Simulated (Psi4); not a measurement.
**SVWN5/def2-SVPD run of C2H2S (ethynethiol)**

What is the vertical electron affinity of C2H2S (ethynethiol) at SVWN5/def2-SVPD? 

The results are computed with Psi4 1.11.

### Step 1. Starting point

C2H2S has 5 atoms, charge 0, and is taken as a singlet. SMILES: `C#CS`. The shape is that of a PBE0-D4/def2-TZVP optimisation.

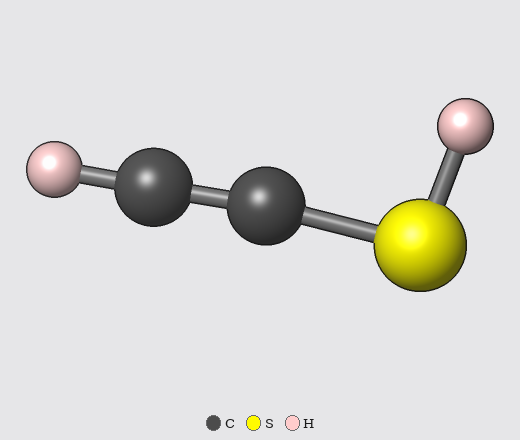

Viewed from a chosen angle; carbon dark grey, sulfur yellow, hydrogen pink.

### Step 2. Energy and gradient at SVWN5/def2-SVPD

File c2h2s.py:

```python
import psi4

psi4.set_memory('1600 MB')
psi4.set_num_threads(1)
psi4.core.set_output_file('psi4.out', False)

mol = psi4.geometry("""
0 1
C     -1.196800    -0.342000     0.001900
C      0.000700    -0.223700     0.026100
S      1.678900    -0.197600     0.083400
H     -2.256800    -0.433400    -0.021800
H      1.823900     1.123100    -0.131000
units angstrom
symmetry c1
""")

psi4.set_options({
    'basis': 'def2-SVPD',
    'puream': True,
    'e_convergence': 1e-09,
    'd_convergence': 1e-08,
    'scf_type': 'pk',
    'dft_radial_points': 99,
    'dft_spherical_points': 590,
})

result = psi4.gradient("scf", dft_functional={"name": "SVWN5", "x_functionals": {"LDA_X": {}}, "c_functionals": {"LDA_C_VWN": {}}})
print('gradient / Eh bohr^-1')
print(result.np.round(6))
```

On the command line:

```
$ python c2h2s.py
```

psi4.out:

```text
[...]
  Running in c1 symmetry.
[...]
  Nuclear repulsion =   78.999381575899974
[...]
  Multiplicity = 1
[...]
  Nalpha       = 15
  Nbeta        = 15
[...]
    Number of basis functions: 83
[...]
   @RKS iter   1:  -472.93689573513177    6.92486e-02   8.72860e-03 ADIIS/DIIS
[...]
   @RKS iter  12:  -473.25936480635880   -4.03588e-12   9.70698e-09 DIIS
[...]
    Orbital Energies [Eh]
    ---------------------
    Doubly Occupied:
       1A    -87.740720     2A     -9.822044     3A     -9.800160
       4A     -7.686075     5A     -5.748920     6A     -5.744401
       7A     -5.736946     8A     -0.749502     9A     -0.653288
      10A     -0.490987    11A     -0.448515    12A     -0.371161
      13A     -0.318157    14A     -0.267064    15A     -0.220543
[...]
  @RKS Final Energy:  -473.25936480635880
   => Energetics <=
    Nuclear Repulsion Energy =             78.9993815758999745
    One-Electron Energy =                -809.0907335738315851
    Two-Electron Energy =                 291.8741633227604098
    DFT Exchange-Correlation Energy =     -35.0421761311876239
    Empirical Dispersion Energy =           0.0000000000000000
    VV10 Nonlocal Energy =                  0.0000000000000000
    Total Energy =                       -473.2593648063588034
[...]
 Multipole Moments:
 ------------------------------------------------------------------------------------
     Multipole            Electronic (a.u.)      Nuclear  (a.u.)        Total (a.u.)
 ------------------------------------------------------------------------------------
 L = 1.  Multiply by 2.5417464519 to convert [e a0] to [Debye]
 Dipole X            :          1.6257289           -1.6366175           -0.0108887
 Dipole Y            :         -0.7209853            1.0482953            0.3273100
 Dipole Z            :          0.1796016           -0.2344416           -0.0548400
 Magnitude           :                                                    0.3320510
[...]
  -Total Gradient:
     Atom            X                  Y                   Z
    ------   -----------------  -----------------  -----------------
       1        0.024995169470     0.002312647212     0.000533923691
       2       -0.037910950756    -0.003597123729    -0.000795934767
       3        0.000089720308     0.010998639924    -0.001824721428
       4        0.014333522744     0.001462543457     0.000282404944
       5       -0.001507257997    -0.011176621742     0.001804320854
[...]
```

The script printed:

```text
gradient / Eh bohr^-1
[[ 2.4995e-02  2.3130e-03  5.3400e-04]
 [-3.7911e-02 -3.5970e-03 -7.9600e-04]
 [ 9.0000e-05  1.0999e-02 -1.8250e-03]
 [ 1.4334e-02  1.4630e-03  2.8200e-04]
 [-1.5070e-03 -1.1177e-02  1.8040e-03]]
```

It took 8.7 s on 1 thread of Intel Xeon 6975P-C (Granite Rapids), shared host; peak memory 0.46 GiB.

### Step 3. The doublet anion at the same level

File input.inp:

```
memory 1600 mb

molecule system {
  -1 2
  C     -1.196800    -0.342000     0.001900
  C      0.000700    -0.223700     0.026100
  S      1.678900    -0.197600     0.083400
  H     -2.256800    -0.433400    -0.021800
  H      1.823900     1.123100    -0.131000
  symmetry c1
}

set globals {
  basis                def2-SVPD
  reference            uks
  puream               true
  e_convergence        1e-09
  d_convergence        1e-08
  scf_type             pk
  dft_radial_points    99
  dft_spherical_points 590
  maxiter              100
}

e, wfn = gradient('scf', dft_functional={"name": "SVWN5", "x_functionals": {"LDA_X": {}}, "c_functionals": {"LDA_C_VWN": {}}}, return_wfn=True)
oeprop(wfn, 'MAYER_INDICES', 'WIBERG_LOWDIN_INDICES', 'LOWDIN_CHARGES')
```

On the command line:

```
$ psi4 -i input.inp -o input.out -n 1
```

input.out:

```text
[...]
  Running in c1 symmetry.
[...]
  Nuclear repulsion =   78.999381575899974
[...]
  Multiplicity = 2
[...]
  Nalpha       = 16
  Nbeta        = 15
[...]
    Number of basis functions: 83
[...]
   @UKS iter   1:  -472.52693270072484    4.79212e-01   1.22205e-02 ADIIS/DIIS
[...]
   @UKS iter  15:  -473.22266242384393   -8.24230e-12   9.53441e-09 DIIS
[...]
   @S^2 Observed:                7.504781204E-01
[...]
    Orbital Energies [Eh]
    ---------------------
    Alpha Occupied:
       1A    -87.536739     2A     -9.641647     3A     -9.614307
       4A     -7.483602     5A     -5.545957     6A     -5.541378
       7A     -5.535509     8A     -0.556437     9A     -0.470339
      10A     -0.313036    11A     -0.258322    12A     -0.181743
      13A     -0.135869    14A     -0.086198    15A     -0.038699
      16A      0.112687
    Alpha Virtual:
      17A      0.131103    18A      0.139859    19A      0.152933
      20A      0.157754    21A      0.166445    22A      0.185403
      23A      0.203502    24A      0.235594    25A      0.242697
[...]
  @UKS Final Energy:  -473.22266242384393
   => Energetics <=
    Nuclear Repulsion Energy =             78.9993815758999745
    One-Electron Energy =                -814.7694201737467665
    Two-Electron Energy =                 297.7567309068982127
    DFT Exchange-Correlation Energy =     -35.2093547328953420
    Empirical Dispersion Energy =           0.0000000000000000
    VV10 Nonlocal Energy =                  0.0000000000000000
    Total Energy =                       -473.2226624238439285
[...]
 Multipole Moments:
 ------------------------------------------------------------------------------------
     Multipole            Electronic (a.u.)      Nuclear  (a.u.)        Total (a.u.)
 ------------------------------------------------------------------------------------
 L = 1.  Multiply by 2.5417464519 to convert [e a0] to [Debye]
 Dipole X            :          1.1682776           -1.6366175           -0.4683399
 Dipole Y            :         -2.2857760            1.0482953           -1.2374807
 Dipole Z            :          0.4231010           -0.2344416            0.1886593
 Magnitude           :                                                    1.3365228
[...]
  -Total Gradient:
     Atom            X                  Y                   Z
    ------   -----------------  -----------------  -----------------
       1        0.052041068411    -0.005807680184     0.002875825315
       2       -0.070691237335     0.015313060572    -0.005143529605
       3        0.018623904192     0.044653556612    -0.006742455394
       4        0.012080576219     0.001859500186     0.000133682425
       5       -0.012054122368    -0.056018369669     0.008876472973
[...]
```

Wall time 14 s (1 thread of Intel Xeon 6975P-C (Granite Rapids), shared host); peak memory 0.46 GiB.

### Step 4. Results

Level: SVWN5/def2-SVPD.

```
                                         quantity          value
                      singlet C2H2S: total energy  -473.25936 Eh
                     singlet C2H2S: dipole moment         0.84 D
                       singlet C2H2S: HOMO energy       -6.00 eV
                       singlet C2H2S: LUMO energy       -1.42 eV
                     singlet C2H2S: HOMO–LUMO gap        4.58 eV
          singlet C2H2S: largest force on an atom     1.959 eV/Å
                      doublet anion: total energy  -473.22266 Eh
doublet anion: HOMO energy (highest over α and β)        3.07 eV
 doublet anion: LUMO energy (lowest over α and β)        3.57 eV
                              doublet anion: ⟨S²⟩          0.750
          doublet anion: largest force on an atom     3.729 eV/Å
vertical electron affinity (to the doublet anion)      -0.999 eV
```

In words: The anion lies 1.00 eV (23.0 kcal/mol) above the neutral: the electron isn't bound at this level, and such a value depends on the basis. The largest force (singlet C2H2S) is 1.96 eV/Å: the shape isn't a stationary point for this species at this level. The HOMO (doublet anion) lies at positive energy, 3.07 eV, as semi-local functionals often give for anions; only total energies tell whether the electron is bound.
